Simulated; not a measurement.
# Does disorder add resistance in series? Ir(111) layers with 25 % Pd

Two lengths of the disordered region are known. What area resistance does the third give?

**Method.** Plane waves with PAW datasets at their recommended cutoffs (420 eV for most), Fermi-Dirac smearing; ballistic transmission by layer matching. The area resistance is RA = A (h/2e²)(1/T − 1/N), with T the zone-mean transmission per spin and N the lead's channels, both averaged over a few energies near the Fermi level; for magnets each spin is taken apart, with h/e², and the two conduct in parallel. Lateral cell 2x2, PBE, a fresh random draw for each length.

Results; the value marked ? is to be predicted:

| length (Å) | channels N | RA (fΩ m²) |
| --- | --- | --- |
| 8.87 | 5.980 | 0.268 |
| 17.7 | 5.940 | 0.590 |
| 26.6 | 5.980 | ? |

Worked fit:

Ohm's law makes RA linear in the length: the slope is (0.590 − 0.268)/(17.7 − 8.87) = 0.0364 fΩ m² per Å, or 36 µΩ cm. Then 0.590 + 0.0364 × 8.87. Predicted: 0.913 fΩ m².

What the run gave:

0.831 fΩ m², so the prediction is 9.8 % too high. The three lengths together give 32 µΩ cm. The two increments are 0.32 and 0.24 fΩ m²; with one draw for each length, their difference can't be told from scatter.

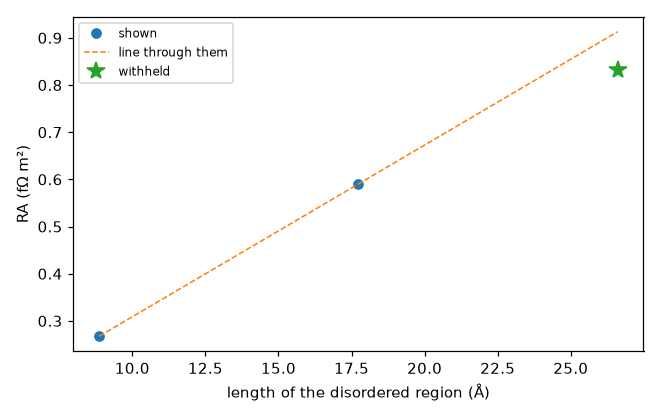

Area resistance against length.

Caveats: The scatterers repeat sideways with the small cell. The slope is a raw one; a model of isotropic scattering puts it 1.01 times the bulk value over these lengths. Atoms sit unrelaxed on the host's lattice, and the pair may not mix at random in practice. Spin-orbit coupling is left out, which matters for Ir.

Measured cost of this study's runs, whether or not they are used above (SCF and transmission, PBE, k-mesh 5×5×1, cutoff 420 eV), all on 4 threads of Arm Neoverse V1, shared host:

| formula | atoms | wall time |
| --- | --- | --- |
| Ir9Pd | 40 | 5.5 min |
| Ir6Pd | 56 | 18 min |
| Ir5Pd | 72 | 30 min |
